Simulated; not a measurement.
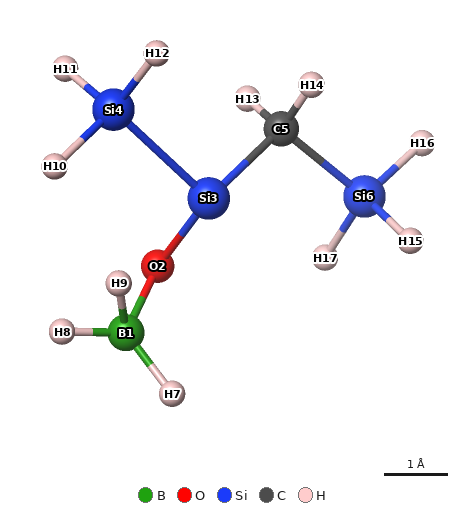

This is the input geometry for a relaxation of CH11BOSi3. Style: ball-and-stick. Shown at a tilt.

The run was meant to prepare an end point of a later path (hydrogen shift) calculation, from a guessed geometry; whether the relaxed structure still is that end point isn't judged here.

These are results of RKS B3LYP-D4/6-31G*, not measurements.

The input:
```yaml
crystal:
  periodic: [false, false, false]
  atoms:
    - { symbol: B, position_ang: [-1.917, -0.9655, 1.5645] }
    - { symbol: O, position_ang: [-0.6932, -0.2127, 1.4816] }
    - { symbol: Si, position_ang: [-0.1782, -0.3696, -0.1576] }
    - { symbol: Si, position_ang: [0.9566, -2.3277, -0.4118] }
    - { symbol: C, position_ang: [1.076, 0.9847, -0.5368] }
    - { symbol: Si, position_ang: [0.2275, 2.6658, -0.3766] }
    - { symbol: H, position_ang: [-2.9503, -0.3397, 1.3608] }
    - { symbol: H, position_ang: [-1.9524, -2.0461, 1.8472] }
    - { symbol: H, position_ang: [-1.49131, -1.68329, 0.74446] }
    - { symbol: H, position_ang: [-0.0637, -3.4236, -0.0987] }
    - { symbol: H, position_ang: [2.0101, -2.4191, 0.5407] }
    - { symbol: H, position_ang: [1.3847, -2.445, -1.7752] }
    - { symbol: H, position_ang: [1.8676, 0.9692, 0.1849] }
    - { symbol: H, position_ang: [1.4357, 0.8772, -1.5334] }
    - { symbol: H, position_ang: [-0.8908, 2.6998, -1.3253] }
    - { symbol: H, position_ang: [1.1994, 3.7515, -0.6583] }
    - { symbol: H, position_ang: [-0.2722, 2.8522, 0.9918] }
basis:
  gaussian: { orbitals: "6-31G*" }
hamiltonian:
  xc: b3lyp
  dispersion: d4
relax:
  f_tol: 0.02
  max_steps: 50
output:
  orbitals: {}
```

Command:
```bash
dft run input.yaml --threads 2 --pin off --max-ram 3072MiB --backend cpu --events-out ev --progress --plain --runs-dir out
```

> Predict the outcome.

Over 32 accepted moves (36 points after the start) the energy falls by 125.9 kcal/mol. The largest force component goes from 4.3 to 0.0059 eV/Å. The line search rejected the trial steps at points 18, 24, 27, 34 of the run, counted from 0. H9 moves most after the best rigid fit: 2.77 Å. Largest moves by element: H 2.77 Å, O 0.99 Å, B 0.40 Å, Si 0.36 Å, C 0.16 Å. Some distances before and after: B1–H9 1.170 → 3.696 Å, Si3–H9 2.065 → 1.488 Å, B1–O2 1.439 → 1.350 Å, B1–H8 1.118 → 1.204 Å. New bonds form: Si3–H9 (2.06 → 1.49 Å). Bonds break: B1–H9 (1.17 → 3.70 Å). Bond angles that change, for instance: B1–O2–Si3 105.1° → 133.2°, Si3–Si4–H10 105.1° → 112.8°, Si4–Si3–C5 105.3° → 111.9°. Among other motions, groups turn about B1–O2 by about 90°, O2–Si3 by about 80°, Si3–C5 by about 20°. Cost: 100 s on 2 threads of AMD EPYC 9R45 96-Core Processor (Zen 5) (shared host), peak memory 0.35 GiB.

Step by step:

```tsv
step	E − E(0), kcal/mol	largest force component, eV/Å	note
0	0.00	4.3446	
1	-42.72	3.4185	
2	-64.20	1.1929	
3	-73.86	0.8533	
4	-81.68	0.6525	
5	-88.54	0.7565	
6	-94.32	0.8618	
7	-98.95	0.8381	
8	-102.63	1.1562	
9	-106.79	0.7881	
10	-111.45	0.6982	
11	-114.98	0.5951	
13	-119.56	0.5604	
14	-121.55	0.6017	
15	-123.28	0.2593	
17	-124.81	0.2360	
18	-124.53	0.3799	rejected
20	-125.13	0.2606	
21	-125.23	0.1160	
22	-125.42	0.0757	
24	-125.57	0.4504	rejected
25	-125.71	0.0339	
26	-125.76	0.0881	
28	-125.80	0.0245	
29	-125.82	0.0379	
31	-125.84	0.0541	
32	-125.84	0.0235	
33	-125.85	0.0206	
35	-125.85	0.0041	
36	-125.85	0.0059
```

The structure at the end:

```xyz
17

B    -1.7199   -0.8685    1.8944
O    -1.3809   -0.1951    0.7743
Si   -0.2814   -0.5036   -0.4734
Si    0.8153   -2.5655   -0.1925
C     0.9281    0.9320   -0.5233
Si    0.1184    2.6278   -0.2859
H    -2.5386   -0.3827    2.6208
H    -1.2048   -1.9276    2.1468
H    -1.0816   -0.5049   -1.7282
H    -0.1255   -3.7175   -0.1508
H     1.6368   -2.5683    1.0494
H     1.7353   -2.7542   -1.3514
H     1.7058    0.8010    0.2402
H     1.4342    0.9143   -1.4984
H    -1.0695    2.7574   -1.1713
H     1.0817    3.7097   -0.6335
H    -0.3048    2.8138    1.1252
```

After the run, drawn alike:

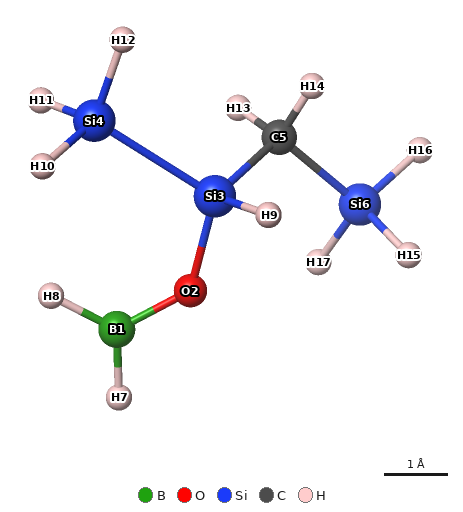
